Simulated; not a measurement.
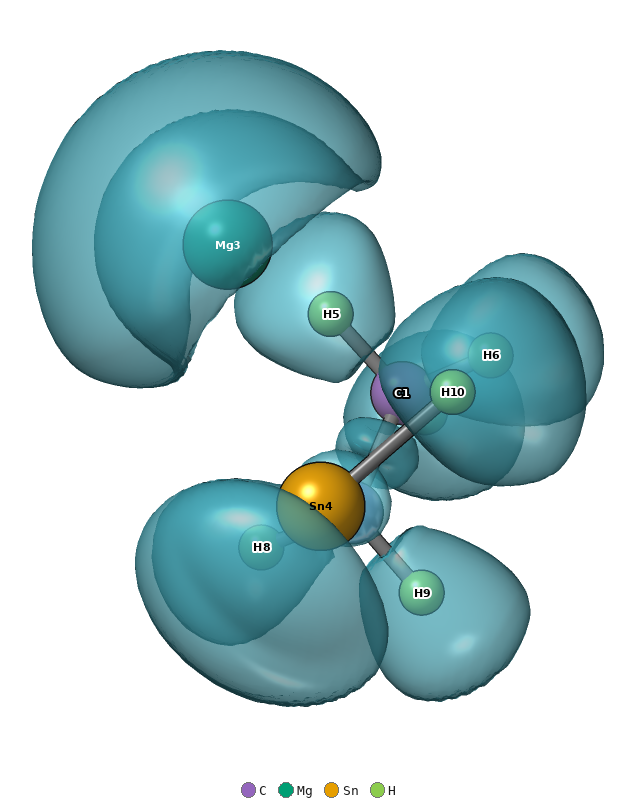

The picture shows: C₂H₆MgSn. Isosurface of the electron localisation function at 0.8 (cyan), seen at an oblique angle. Core shells and regions of very low density are left out.

Geometry: B3LYP-D3(BJ)/def2-SVP; core potentials replace the inner electrons of Sn.

These are results of isolated molecule in a Gaussian basis; Kohn-Sham density functional theory, functional PBE0, not measurements.

```yaml
atoms:
  - { symbol: C, position_ang: [-1.3484, -0.3063, 0.2262] }
  - { symbol: C, position_ang: [-1.7997, -1.7557, 0.0561] }
  - { symbol: Mg, position_ang: [1.3817, -2.0625, 1.8517] }
  - { symbol: Sn, position_ang: [-0.2551, -3.3970, -0.1167] }
  - { symbol: H, position_ang: [-0.8651, -0.1460, 1.2080] }
  - { symbol: H, position_ang: [-0.6147, -0.0171, -0.5433] }
  - { symbol: H, position_ang: [-2.1894, 0.4101, 0.1690] }
  - { symbol: H, position_ang: [-2.5037, -2.0509, 0.8522] }
  - { symbol: H, position_ang: [-2.3569, -1.8664, -0.8945] }
  - { symbol: H, position_ang: [0.9297, -2.2740, -0.9253] }
```

Describe the localisation domains.

The ELF exceeds this value in one region between bonded C–C atoms (shared pairs), six regions around hydrogen nuclei, one lobe of the valence shell of C pointing towards Sn (polar bonds), one lobe on Sn, pointing away from the bonds (lone pairs) and one region wrapped around Mg (its valence shell). Profiles from the grid: Mg3···H10 (2.82 Å): the ELF climbs to about 1 towards the hydrogen. C–C (1.53 Å): the ELF peaks at about 0.95 between the atoms, as expected for localised, covalent bonding.

Run time: the run behind this (10 atoms in its input) took 11 s of wall time on 2 threads of Intel Xeon at 2.7 GHz. Command: `dft run input.yaml --threads 2 --pin off --max-ram 4350MiB --events-out events.jsonl --progress --plain --runs-dir runs`. The host was shared with other jobs. The program was a development build.
